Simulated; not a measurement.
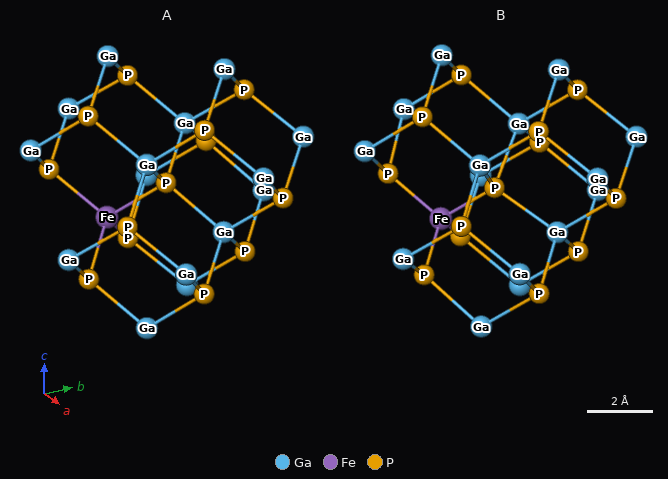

Two geometries of a defect cell of composition Ga31FeP32 (cell charge +1), drawn at one scale. One is the start of a relaxation, the other its converged end. A ball-and-stick model of the atoms within 5.0 Å of the atom that moves most (axes of the cell of the calculation (origin shifted)), seen from a free direction.

All numbers below come from DFT, PBEsol, PAW, plane waves. Settings: plane-wave cutoff 420 eV; k-point mesh 1 × 1 × 1; mesh shifted by (0.25, 0.25, 0.25); no spin polarisation; atoms relaxed in a fixed cell; force threshold 0.03 eV/Å; at most 80 steps.

**Which of the two is the end point?**

Structure B is the relaxed one. After 3 geometry steps the energy has fallen by 1.176 eV per cell of the calculation. The largest force component goes from 1.5 to 0.0074 eV/Å. The largest move is that of a P atom, 0.25 Å along [−2 −2 −3]. Largest moves by element: P 0.25 Å, Ga 0.08 Å, Fe 0.06 Å. The lattice vectors keep their values. Near-neighbour distances that change, for instance: Fe–P 2.417 → 2.165 Å, Fe–P 2.372 → 2.163 Å, Fe–P 2.346 → 2.165 Å, Ga–P 2.292 → 2.413 Å. Among the angles between lasting bonds that change: Ga–P–Ga 111.3° → 104.8°, Ga–P–Fe 108.0° → 113.8°, Ga–P–Ga 110.5° → 104.8°.

Limits of the set-up: an element that often carries a moment was run without spin polarisation; the cell is charged, on a uniform background, and energies carry no finite-size correction.

The PBEsol relaxation behind this (64 atoms in its input) took 4.7 s of wall time on one NVIDIA GB200 GPU, with 8 threads of Arm Neoverse V2. Command: `dft run in.yaml --threads 8 --pin off --max-ram 118750MiB --runs-dir r --events-out ev --progress --plain --backend cuda --devices 0, --max-vram 170GiB`. The host was shared, so the time is rough. The program was a development build.
